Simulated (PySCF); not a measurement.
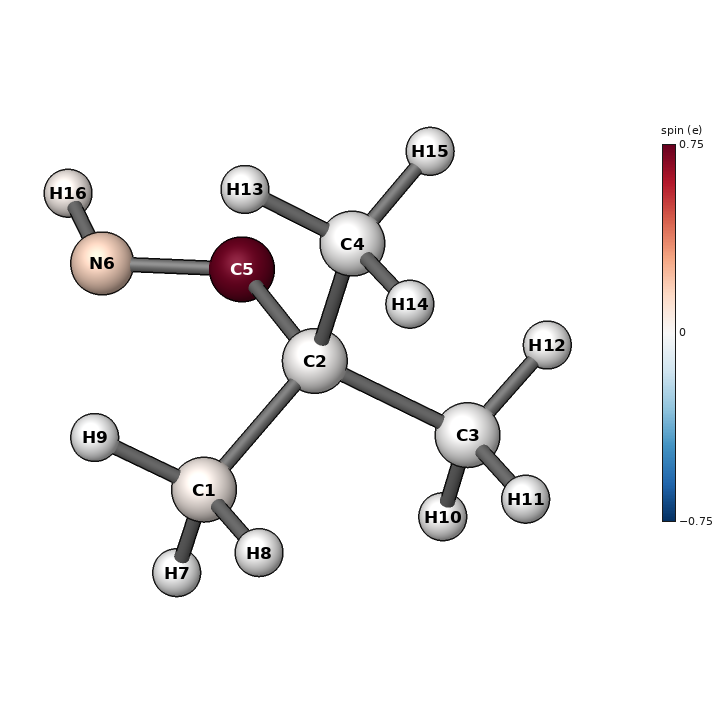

Atoms are coloured by their Mulliken spin populations. The species is neutral and a spin doublet. The geometry was computed by an optimisation with GFN2-xTB. No frequency run is at hand to confirm it as a minimum. Properties computed with UKS B3LYP, pcH-1 on C H N, non-relativistic (PySCF 2.14.0).

Give the Mulliken spin populations atom by atom.

```tsv
atom	value (e)
C1	0.04
C2	0.01
C3	0.00
C4	0.00
C5	0.74
N6	0.16
H7	0.00
H8	0.00
H9	0.00
H10	0.00
H11	0.00
H12	0.00
H13	0.00
H14	0.00
H15	0.00
H16	0.04
```

Mulliken values depend strongly on the basis set.

The PySCF run behind this (16 atoms in its input) took 38 s of wall time on one thread of AMD EPYC 7B13, with a peak memory of 1 GiB. The host was shared with other jobs, which can slow a run.
